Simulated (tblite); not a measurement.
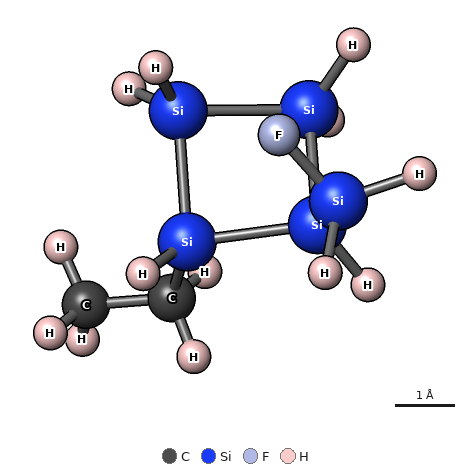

*The structure as given in the input (ball-and-stick view, seen at a tilt).*

**Geometry relaxation of C2H13FSi5 (part 1 of 4)**

C2H13FSi5, computed with GFN2-xTB geometry optimisation, gas phase (tblite 0.8.0).

### The input
```
{"job": {"kind": "relax", "xc": "GFN2-xTB", "basis": "xTB"}, "charge": 0, "multiplicity": 1}
C      3.335300     0.240000    -0.118000
C      1.963000     0.445400    -0.789000
Si     0.518100     0.484800     0.368000
Si    -0.072100    -1.581100     1.112400
Si    -1.490900    -1.726700    -0.659300
Si    -1.459900     0.544700    -0.781100
Si    -3.108500     1.396600     0.501500
F     -3.102200     0.685800     1.945200
H      4.123400     0.247200    -0.872500
H      3.375800    -0.715200     0.417800
H      3.538900     1.039300     0.600200
H      1.828400    -0.354500    -1.523500
H      1.995400     1.384000    -1.330200
H      0.634700     1.539300     1.406800
H      1.048200    -2.556300     1.093600
H     -0.782100    -1.541500     2.439000
H     -2.827800    -2.302300    -0.377900
H     -0.841700    -2.346700    -1.855900
H     -1.334200     1.103400    -2.154200
H     -2.916700     2.855600     0.706200
H     -4.434100     1.175000    -0.129600
```

The first line tells a small driver script what to run in tblite; the rest is the geometry in Å.

Launch command:
```bash
OMP_NUM_THREADS=1 python <driver script> task.json out
```

### Log
```
step      E/eV     max force
  0    -659.84851    1.719
  1    -660.01177    0.740
  2    -660.08301    0.570
  3    -660.12430    0.533
  4    -660.23051    0.809
  5    -660.30758    0.708
  6    -660.34527    0.386
  7    -660.36287    0.328
  8    -660.37912    0.273
  9    -660.39272    0.311
 10    -660.40704    0.302
 11    -660.41636    0.286
 12    -660.42239    0.211
 13    -660.42705    0.168
 14    -660.43071    0.122
 15    -660.43319    0.139
 16    -660.43533    0.131
 17    -660.43729    0.125
 18    -660.43876    0.086
 19    -660.43972    0.077
 20    -660.44050    0.073
 21    -660.44138    0.093
 22    -660.44228    0.091
 23    -660.44298    0.054
 24    -660.44349    0.058
 25    -660.44399    0.067
 26    -660.44456    0.061
 27    -660.44518    0.057
 28    -660.44582    0.054
 29    -660.44656    0.074
 30    -660.44759    0.085
 31    -660.44892    0.089
 32    -660.45026    0.081
 33    -660.45135    0.068
 34    -660.45224    0.074
 35    -660.45312    0.096
 36    -660.45421    0.104
 37    -660.45560    0.099
 38    -660.45721    0.096
 39    -660.45890    0.105
 40    -660.46051    0.107
 41    -660.46192    0.086
 42    -660.46308    0.076
 43    -660.46414    0.095
 44    -660.46519    0.103
 45    -660.46629    0.128
 46    -660.46749    0.111
 47    -660.46868    0.072
 48    -660.46964    0.077
 49    -660.47036    0.068
 50    -660.47100    0.070
 51    -660.47169    0.062
 52    -660.47255    0.077
 53    -660.47364    0.076
 54    -660.47482    0.082
 55    -660.47593    0.082
 56    -660.47689    0.070
 57    -660.47769    0.066
 58    -660.47848    0.071
 59    -660.47934    0.064
 60    -660.48029    0.076
 61    -660.48135    0.084
 62    -660.48258    0.091
 63    -660.48389    0.115
 64    -660.48485    0.108
 65    -660.48625    0.077
 66    -660.48729    0.054
 67    -660.48792    0.046
 68    -660.48856    0.049
 69    -660.48918    0.059
 70    -660.48984    0.058
 71    -660.49044    0.052
 72    -660.49096    0.050
 73    -660.49140    0.051
 74    -660.49177    0.057
 75    -660.49212    0.042
 76    -660.49249    0.040
 77    -660.49282    0.038
 78    -660.49316    0.044
 79    -660.49348    0.041
 80    -660.49377    0.037
 81    -660.49405    0.054
 82    -660.49434    0.049
 83    -660.49466    0.037
 84    -660.49494    0.038
 85    -660.49520    0.040
 86    -660.49545    0.033
 87    -660.49565    0.036
 88    -660.49584    0.034
 89    -660.49607    0.044
 90    -660.49639    0.047
 91    -660.49678    0.056
 92    -660.49718    0.047
 93    -660.49749    0.028
 94    -660.49773    0.028
 95    -660.49796    0.043
 96    -660.49829    0.052
 97    -660.49871    0.046
 98    -660.49912    0.044
 99    -660.49940    0.034
100    -660.49955    0.024
101    -660.49965    0.030
102    -660.49976    0.032
103    -660.49988    0.031
104    -660.49999    0.023
105    -660.50006    0.023
106    -660.50013    0.022
107    -660.50020    0.019
108    -660.50031    0.027
109    -660.50041    0.025
110    -660.50049    0.019
111    -660.50054    0.016
112    -660.50057    0.012
113    -660.50060    0.012
114    -660.50063    0.011
115    -660.50066    0.014
116    -660.50068    0.014
117    -660.50071    0.012
118    -660.50073    0.010
```

### Trajectory as extended XYZ (Å, eV, eV/Å), 39 of the 119 frames kept, from step=0 to step=118
```
21
Properties=species:S:1:pos:R:3:forces:R:3 step=0 energy=-659.84851
C     3.3353    0.2400   -0.1180   -0.2610   0.0030   0.0000
C     1.9630    0.4454   -0.7890    1.3940  -0.1310  -0.2780
Si    0.5181    0.4848    0.3680   -0.1380   0.9450   1.2760
Si   -0.0721   -1.5811    1.1124    0.5330  -1.0220   1.2750
Si   -1.4909   -1.7267   -0.6593   -0.7340  -1.2350  -0.7390
Si   -1.4599    0.5447   -0.7811   -0.0180   0.7180  -1.0910
Si   -3.1085    1.3966    0.5015   -0.7010   1.0060  -0.5820
F    -3.1022    0.6858    1.9452   -0.0380   0.0600  -0.0840
H     4.1234    0.2472   -0.8725   -0.0210  -0.0200   0.1060
H     3.3758   -0.7152    0.4178   -0.0590   0.2240  -0.1500
H     3.5389    1.0393    0.6002   -0.0660  -0.1400  -0.1420
H     1.8284   -0.3545   -1.5235   -0.0610   0.1370   0.0200
H     1.9954    1.3840   -1.3302    0.0820   0.1250  -0.2610
H     0.6347    1.5393    1.4068    0.2580  -0.0050  -0.1690
H     1.0482   -2.5563    1.0936   -0.2830   0.0410   0.3040
H    -0.7821   -1.5415    2.4390    0.4470  -0.1890  -0.5210
H    -2.8278   -2.3023   -0.3779    0.2600  -0.1120  -0.2820
H    -0.8417   -2.3467   -1.8559   -0.3910  -0.0130   0.3570
H    -1.3342    1.1034   -2.1542   -0.2630   0.0660   0.2240
H    -2.9167    2.8556    0.7062   -0.2120  -0.4960   0.2320
H    -4.4341    1.1750   -0.1296    0.2720   0.0400   0.5040
21
Properties=species:S:1:pos:R:3:forces:R:3 step=3 energy=-660.12430
C     3.3383    0.2404   -0.1196    0.0750   0.0290  -0.0280
C     1.9988    0.4488   -0.7922   -0.3140   0.1450   0.0820
Si    0.5175    0.5121    0.4144    0.0620  -0.1880  -0.0550
Si   -0.0546   -1.6196    1.1526   -0.0220   0.0810  -0.3860
Si   -1.5126   -1.7700   -0.6790    0.1350   0.1870   0.2810
Si   -1.4599    0.5656   -0.8199    0.0370  -0.1840   0.1420
Si   -3.1331    1.4357    0.4726    0.1880  -0.0720  -0.2400
F    -3.1047    0.6981    1.9232   -0.0150   0.2050  -0.3990
H     4.1270    0.2453   -0.8654    0.2040  -0.0260  -0.0090
H     3.3714   -0.7069    0.4114   -0.0360  -0.0550   0.0070
H     3.5355    1.0341    0.5945    0.0310   0.0570   0.0460
H     1.8261   -0.3475   -1.5225   -0.0070   0.0940   0.0790
H     2.0051    1.3883   -1.3458    0.1530  -0.0200  -0.0990
H     0.6557    1.5561    1.4109    0.2950   0.3860   0.2200
H     1.0424   -2.5660    1.1168    0.1690  -0.3340   0.3100
H    -0.7590   -1.5569    2.4214    0.0760  -0.2210   0.2170
H    -2.8255   -2.3182   -0.3960   -0.2060  -0.3130  -0.1920
H    -0.8639   -2.3565   -1.8444   -0.1520  -0.2940  -0.1280
H    -1.3507    1.1166   -2.1581   -0.1690   0.2750  -0.3190
H    -2.9307    2.8409    0.7258   -0.1420   0.2620   0.2940
H    -4.4323    1.1765   -0.1011   -0.3650  -0.0120   0.1750
21
Properties=species:S:1:pos:R:3:forces:R:3 step=6 energy=-660.34527
C     3.3546    0.2473   -0.1269   -0.1130   0.0370   0.0410
C     2.0025    0.4817   -0.7829   -0.0890   0.0050   0.0090
Si    0.5331    0.5327    0.4798    0.1420   0.1080  -0.3420
Si   -0.0257   -1.6683    1.1460    0.0590   0.2250  -0.2350
Si   -1.5272   -1.8070   -0.6614    0.0140   0.2620   0.0440
Si   -1.4490    0.5681   -0.8640    0.1370  -0.0910   0.1000
Si   -3.1422    1.4941    0.3735   -0.0150   0.0070  -0.0250
F    -3.1084    0.7520    1.8158    0.1560  -0.1420   0.0190
H     4.1683    0.2378   -0.8532   -0.0670   0.0210   0.0280
H     3.3576   -0.7031    0.4016    0.0230  -0.0340   0.0180
H     3.5390    1.0367    0.5945    0.1590   0.0490   0.0690
H     1.8185   -0.3193   -1.5043   -0.0920  -0.0360   0.0950
H     2.0487    1.3925   -1.3864   -0.0490   0.0370   0.1880
H     0.7485    1.6479    1.4506    0.1080  -0.2220  -0.2210
H     1.0632   -2.6462    1.2172   -0.0030  -0.0910   0.1200
H    -0.7051   -1.6277    2.4355    0.0160  -0.1590   0.1500
H    -2.8557   -2.4045   -0.4648    0.0970  -0.0710  -0.0740
H    -0.9325   -2.4315   -1.8481   -0.0880  -0.1780  -0.0220
H    -1.4122    1.1875   -2.2161   -0.0660  -0.0470   0.1540
H    -2.9836    2.8673    0.8136   -0.1110   0.2010  -0.0400
H    -4.5015    1.1790   -0.0203   -0.2170   0.1210  -0.0780
21
Properties=species:S:1:pos:R:3:forces:R:3 step=9 energy=-660.39272
C     3.3484    0.2514   -0.1212    0.0900  -0.0130   0.0600
C     1.9986    0.4853   -0.7815    0.1990  -0.0120  -0.0280
Si    0.5453    0.5444    0.4522   -0.1360  -0.0290   0.0580
Si   -0.0142   -1.6516    1.1292    0.0840  -0.0720   0.2910
Si   -1.5276   -1.7877   -0.6600   -0.0130  -0.1660  -0.1690
Si   -1.4365    0.5630   -0.8570   -0.1390   0.1850   0.0190
Si   -3.1481    1.5021    0.3639   -0.1650   0.1010   0.0800
F    -3.0900    0.7428    1.8021    0.1170  -0.0560  -0.0890
H     4.1629    0.2395   -0.8483   -0.0880   0.0150   0.0090
H     3.3579   -0.7045    0.4024   -0.0160   0.0510   0.0150
H     3.5561    1.0405    0.6009    0.0170  -0.0480  -0.0090
H     1.8075   -0.3205   -1.4929   -0.0100  -0.0130  -0.0180
H     2.0478    1.3993   -1.3715   -0.0180   0.0860   0.0070
H     0.7723    1.6338    1.4298    0.1040  -0.0640  -0.1050
H     1.0615   -2.6621    1.2411   -0.1360   0.0890   0.0240
H    -0.6932   -1.6538    2.4464    0.1610  -0.0750  -0.2100
H    -2.8461   -2.4209   -0.4807    0.1170   0.0170  -0.0280
H    -0.9520   -2.4585   -1.8474   -0.1090  -0.0260   0.1140
H    -1.4265    1.1895   -2.2045   -0.0320  -0.0440   0.1020
H    -3.0035    2.8895    0.8162   -0.1200  -0.0850  -0.1230
H    -4.5297    1.1954   -0.0198    0.0940   0.1580   0.0010
21
Properties=species:S:1:pos:R:3:forces:R:3 step=12 energy=-660.42239
C     3.3532    0.2539   -0.1127    0.0060  -0.0090  -0.0340
C     2.0102    0.4908   -0.7808   -0.0990   0.0220   0.0380
Si    0.5424    0.5480    0.4410   -0.0350  -0.1110   0.0600
Si    0.0040   -1.6485    1.1377   -0.0570  -0.0220  -0.1200
Si   -1.5263   -1.7896   -0.6691    0.0940  -0.0020   0.1050
Si   -1.4455    0.5774   -0.8492   -0.1940   0.0110   0.0830
Si   -3.1685    1.5220    0.3556    0.0050  -0.0170   0.0230
F    -3.0620    0.7329    1.7729    0.0590  -0.0400  -0.0170
H     4.1567    0.2415   -0.8449    0.0790  -0.0160  -0.0580
H     3.3555   -0.7017    0.4061    0.0020  -0.0130   0.0570
H     3.5717    1.0397    0.6070   -0.0260  -0.0040   0.0290
H     1.8004   -0.3186   -1.4850    0.1230   0.0640  -0.0550
H     2.0501    1.4129   -1.3624    0.0340  -0.0250  -0.0140
H     0.8119    1.6258    1.4068    0.0700   0.0560   0.0240
H     1.0497   -2.6732    1.2708    0.0380   0.0010  -0.0360
H    -0.6642   -1.6886    2.4388   -0.0240  -0.0030   0.0660
H    -2.8306   -2.4399   -0.5011   -0.0250   0.0140   0.0470
H    -0.9830   -2.4914   -1.8387    0.0370  -0.0490  -0.0670
H    -1.4464    1.1935   -2.1914    0.0010   0.0190  -0.0410
H    -3.0383    2.9028    0.8117   -0.0850   0.0260  -0.0640
H    -4.5498    1.2273   -0.0136   -0.0040   0.0980  -0.0250
21
Properties=species:S:1:pos:R:3:forces:R:3 step=16 energy=-660.43533
C     3.3555    0.2534   -0.1127   -0.0040  -0.0010   0.0230
C     2.0070    0.4936   -0.7763    0.0600  -0.0220  -0.0220
Si    0.5359    0.5387    0.4459    0.0140   0.0490  -0.0090
Si    0.0020   -1.6548    1.1309    0.0020  -0.0640   0.0830
Si   -1.5159   -1.7952   -0.6643   -0.0510  -0.0460  -0.0810
Si   -1.4735    0.5814   -0.8384    0.0890  -0.0770  -0.0570
Si   -3.1802    1.5289    0.3605   -0.0400   0.0280   0.0010
F    -3.0405    0.7202    1.7622   -0.0050   0.0030   0.0140
H     4.1608    0.2393   -0.8488   -0.0390  -0.0140   0.0470
H     3.3559   -0.6998    0.4145    0.0100   0.0120  -0.0200
H     3.5735    1.0369    0.6113   -0.0060   0.0010  -0.0220
H     1.8180   -0.3080   -1.4931    0.0260   0.0060  -0.0440
H     2.0542    1.4152   -1.3580   -0.0080   0.0170   0.0330
H     0.8376    1.6263    1.3985    0.0240  -0.0060   0.0090
H     1.0516   -2.6751    1.2721    0.0400  -0.0020  -0.0550
H    -0.6566   -1.7011    2.4427   -0.0060   0.0070  -0.0180
H    -2.8249   -2.4414   -0.4976    0.0000   0.0160   0.0610
H    -0.9882   -2.5085   -1.8424    0.0190   0.0240   0.0220
H    -1.4536    1.1948   -2.1872   -0.0140  -0.0110   0.0310
H    -3.0668    2.9146    0.7973   -0.0430   0.0510   0.0050
H    -4.5605    1.2575   -0.0177   -0.0670   0.0300   0.0000
21
Properties=species:S:1:pos:R:3:forces:R:3 step=19 energy=-660.43972
C     3.3552    0.2531   -0.1105    0.0110  -0.0050   0.0180
C     2.0098    0.4925   -0.7765    0.0060   0.0000  -0.0230
Si    0.5366    0.5395    0.4463    0.0090  -0.0500  -0.0170
Si    0.0005   -1.6641    1.1330    0.0300   0.0170   0.0150
Si   -1.5165   -1.8012   -0.6689    0.0020  -0.0120   0.0070
Si   -1.4749    0.5719   -0.8394    0.0000   0.0270   0.0350
Si   -3.1881    1.5339    0.3611    0.0050   0.0050  -0.0480
F    -3.0330    0.7163    1.7589   -0.0420   0.0560  -0.0320
H     4.1595    0.2362   -0.8450    0.0120  -0.0020   0.0050
H     3.3574   -0.6987    0.4162   -0.0070  -0.0280   0.0120
H     3.5733    1.0370    0.6111    0.0000   0.0290   0.0100
H     1.8301   -0.3021   -1.5028   -0.0130  -0.0150  -0.0200
H     2.0556    1.4180   -1.3514    0.0030   0.0410   0.0210
H     0.8520    1.6263    1.3969    0.0080  -0.0150  -0.0020
H     1.0598   -2.6776    1.2647    0.0080   0.0090  -0.0410
H    -0.6563   -1.7056    2.4456    0.0010  -0.0100  -0.0200
H    -2.8245   -2.4406   -0.4869   -0.0280  -0.0080   0.0420
H    -0.9864   -2.5138   -1.8435    0.0120   0.0020  -0.0040
H    -1.4585    1.1945   -2.1829   -0.0090  -0.0110   0.0040
H    -3.0852    2.9272    0.7926   -0.0260  -0.0460   0.0000
H    -4.5752    1.2742   -0.0189    0.0180   0.0160   0.0390
21
Properties=species:S:1:pos:R:3:forces:R:3 step=22 energy=-660.44228
C     3.3565    0.2522   -0.1068   -0.0120   0.0000  -0.0240
C     2.0133    0.4921   -0.7801   -0.0200   0.0080   0.0210
Si    0.5397    0.5339    0.4453    0.0280  -0.0060   0.0050
Si    0.0046   -1.6678    1.1360   -0.0030   0.0270  -0.0870
Si   -1.5179   -1.8073   -0.6700    0.0110   0.0240   0.0770
Si   -1.4739    0.5698   -0.8364   -0.0170   0.0100   0.0160
Si   -3.1919    1.5384    0.3521    0.0150  -0.0090  -0.0210
F    -3.0366    0.7245    1.7513   -0.0330   0.0280   0.0010
H     4.1610    0.2339   -0.8408    0.0310   0.0000   0.0080
H     3.3569   -0.7015    0.4186   -0.0080   0.0210   0.0140
H     3.5728    1.0408    0.6119   -0.0100  -0.0250  -0.0010
H     1.8350   -0.3001   -1.5115    0.0070   0.0360   0.0080
H     2.0574    1.4255   -1.3443    0.0130  -0.0180   0.0150
H     0.8618    1.6237    1.3957   -0.0100  -0.0540  -0.0340
H     1.0668   -2.6786    1.2543    0.0120  -0.0010  -0.0190
H    -0.6556   -1.7105    2.4443    0.0020  -0.0180   0.0150
H    -2.8287   -2.4420   -0.4743    0.0160   0.0000   0.0140
H    -0.9841   -2.5168   -1.8446   -0.0090  -0.0060  -0.0030
H    -1.4635    1.1930   -2.1802    0.0010  -0.0130  -0.0010
H    -3.1001    2.9281    0.7914    0.0020   0.0060  -0.0050
H    -4.5825    1.2856   -0.0125   -0.0140  -0.0080   0.0000
```

The GFN2-xTB geometry optimisation behind this (21 atoms in its input) took 3 s of wall time on one thread of Arm Neoverse N1, with a peak memory of 0.18 GiB. The host was shared with other jobs.
